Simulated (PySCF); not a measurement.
**doublet [TiO2]+: levels of theory compared**

Aim: a comparison of 6 runs (UHF/3-21G, UB3LYP/6-31G*, U-r2SCAN/aug-cc-pVDZ, UB2PLYP/aug-cc-pVDZ, UPBE/aug-cc-pVDZ, UTPSS/aug-cc-pVDZ) of doublet [TiO2]+. Input form: a Python script.

The results are computed with PySCF 2.14.0.

3 further runs of the same task are left out: 3 set aside as unsound or not needed.

### Step 1. The molecule

The species is [TiO2]+ (3 atoms), meant as a doublet with charge +1. SMILES of the parent species: `[O]=[Ti]=[O]`. The coordinates come from a PBE0-D4/def2-TZVP relaxation. That shape belongs to the parent species and isn't relaxed for this state.

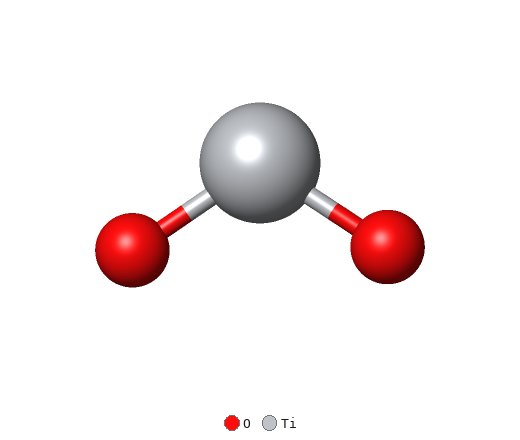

Viewed from a chosen angle; oxygen red, titanium light grey.

### Step 2. The energy at UHF/3-21G (run 1)

job.py reads:

```python
from pyscf import gto, scf

system = gto.M(
    atom=[
    ('O', (0.921000, 0.928800, 0.444600)),
    ('Ti', (0.135000, -0.492000, 0.331600)),
    ('O', (-1.056100, -0.436800, -0.776200)),
],
    basis='3-21g',
    charge=1,
    spin=1,
    max_memory=1860,
    verbose=3,
)

mf = scf.UHF(system)
mf.conv_tol = 1e-10
mf.kernel()
if not mf.converged:
    mf = mf.newton().run(mf.mo_coeff, mf.mo_occ)

etot = mf.e_tot
print(f'total energy: {etot:.8f} hartree')
```

On the command line:

```
$ OMP_NUM_THREADS=1 python job.py
```

What it wrote:

```text
converged SCF energy = -992.880000130326  <S^2> = 1.3255318  2S+1 = 2.5104038
total energy: -992.88000013 hartree
```

Wall time 0.78 s (1 thread of Arm Neoverse V2, shared host); peak memory 0.1 GiB.

### Step 3. A single-point energy at UB3LYP/6-31G(d) (spherical functions) (run 2)

input.py reads:

```python
from pyscf import gto, dft

molecule = gto.M(
    atom='''
O      0.921000     0.928800     0.444600
Ti     0.135000    -0.492000     0.331600
O     -1.056100    -0.436800    -0.776200
''',
    max_memory=1860,
    charge=1,
    spin=1,
    verbose=3,
    basis='6-31g*',
)

mf = dft.UKS(molecule, xc='b3lyp')
mf.conv_tol = 1e-10
mf.grids.level = 5
mf.kernel()
if not mf.converged:
    mf = mf.newton().run(mf.mo_coeff, mf.mo_occ)

energy = mf.e_tot
print('E = %.10f Eh' % energy)
```

On the command line:

```
$ OMP_NUM_THREADS=1 python input.py
```

What it wrote:

```text
WARN: HOMO -0.457467613383047 >= LUMO -0.45746761338305

converged SCF energy = -999.546084763779  <S^2> = 0.80385128  2S+1 = 2.0531452
E = -999.5460847638 Eh
```

Wall time 14 s (1 thread of Arm Neoverse V2, shared host); peak memory 0.33 GiB.

Runs 3 to 4 aren't shown in full; the table further down has their settings and results.

### Step 4. A single-point energy at UPBE/aug-cc-pVDZ (run 5)

job.py reads:

```python
from pyscf import gto, dft

mol = gto.Mole()
mol.atom = 'O 0.921000 0.928800 0.444600; Ti 0.135000 -0.492000 0.331600; O -1.056100 -0.436800 -0.776200'
mol.charge = 1
mol.verbose = 3
mol.basis = 'aug-cc-pvdz'
mol.max_memory = 1860
mol.spin = 1
mol.build()

mf = dft.UKS(mol)
mf.xc = 'pbe'
mf.conv_tol = 1e-10
mf.grids.level = 5
mf.kernel()
if not mf.converged:
    mf = mf.newton().run(mf.mo_coeff, mf.mo_occ)

energy = mf.e_tot
print('E(%s) = %.9f' % ('PBE', energy))
```

On the command line:

```
$ OMP_NUM_THREADS=1 python job.py
```

What it wrote:

```text
converged SCF energy = -999.299627153072  <S^2> = 0.76898155  2S+1 = 2.0188923
E(PBE) = -999.299627153
```

It took 28 s on 1 thread of Arm Neoverse V2, shared host; peak memory 0.54 GiB.

### Step 5. A single-point energy at UTPSS/aug-cc-pVDZ (run 6)

mol.xyz reads:

```xyz
3

O      0.921000     0.928800     0.444600
Ti     0.135000    -0.492000     0.331600
O     -1.056100    -0.436800    -0.776200
```

job.py reads:

```python
from pyscf import gto, dft

system = gto.Mole()
system.atom = 'mol.xyz'
system.basis = 'aug-cc-pvdz'
system.spin = 1
system.max_memory = 1860
system.charge = 1
system.verbose = 4
system.build()

ks = dft.UKS(system, xc='tpss')
ks.conv_tol = 1e-10
ks.grids.level = 5
ks.kernel()
if not ks.converged:
    ks = ks.newton().run(ks.mo_coeff, ks.mo_occ)

e_final = ks.e_tot
print(f'total energy: {e_final:.8f} hartree')
```

On the command line:

```
$ OMP_NUM_THREADS=1 python job.py
```

What it wrote:

```text
PySCF version 2.14.0

[INPUT] num. atoms = 3
[INPUT] num. electrons = 37
[INPUT] charge = 1
[INPUT] spin (= nelec alpha-beta = 2S) = 1
[INPUT] symmetry False subgroup None
[INPUT] Mole.unit = angstrom
[INPUT] Symbol           X                Y                Z      unit          X                Y                Z       unit  Magmom
[INPUT]  1 O      0.921000000000   0.928800000000   0.444600000000 AA    1.740437760724   1.755177624496   0.840172234982 Bohr   0.0
[INPUT]  2 Ti     0.135000000000  -0.492000000000   0.331600000000 AA    0.255113026816  -0.929745253286   0.626633182906 Bohr   0.0
[INPUT]  3 O     -1.056100000000  -0.436800000000  -0.776200000000 AA   -1.995739760153  -0.825432371210  -1.466805417887 Bohr   0.0

nuclear repulsion = 127.0099190701
number of shells = 27
number of NR pGTOs = 208
number of NR cGTOs = 105
basis = aug-cc-pvdz
ecp = {}

[... 35 lines left out ...]
WARN: HOMO -0.434813854978342 >= LUMO -0.434813854978344
[... 62 lines left out ...]
converged SCF energy = -999.725026896696  <S^2> = 0.77497222  2S+1 = 2.0248182
total energy: -999.72502690 hartree
```

Run time: 66 s. Hardware: 1 thread of Arm Neoverse V2, shared host; peak memory 0.58 GiB.

### Step 6. All runs side by side

| run | level | integration grid | frozen core orbitals | energy (Eh) | HOMO energy (eV) | LUMO energy (eV) | ⟨S²⟩ | wall time |
| --- | --- | --- | --- | --- | --- | --- | --- | --- |
| 1 | UHF/3-21G | – | – | -992.880000 | -19.31 | -6.27 | 1.326 | 0.78 s |
| 2 | UB3LYP/6-31G* (spherical functions) | 5 | – | -999.546085 | -16.03 | -12.40 | 0.804 | 14 s |
| 3 | U-r2SCAN/aug-cc-pVDZ | 5 | – | -999.556605 | -15.21 | -13.18 | 0.793 | 65 s |
| 4 | UB2PLYP/aug-cc-pVDZ | 5 | 7 | -999.345668 | -17.14 | -9.78 | 0.953 | 41 s |
| 5 | UPBE/aug-cc-pVDZ | 5 | – | -999.299627 | -14.96 | -13.61 | 0.769 | 28 s |
| 6 | UTPSS/aug-cc-pVDZ | 5 | – | -999.725027 | -15.01 | -13.33 | 0.775 | 66 s |

### Step 7. What came out

| quantity | value |
| --- | --- |
| run 6: total energy | -999.72503 Eh |
| run 6: HOMO energy (highest over α and β) | -15.01 eV |
| run 6: LUMO energy (lowest over α and β) | -13.33 eV |
| run 6: ⟨S²⟩ | 0.775 |

**Reading.** Totals of different functionals can't be ranked against each other. Spin contamination of the reference: run 1 ⟨S²⟩ = 1.33, run 4 ⟨S²⟩ = 0.95. All runs together took 3.6 min, the longest 66 s.
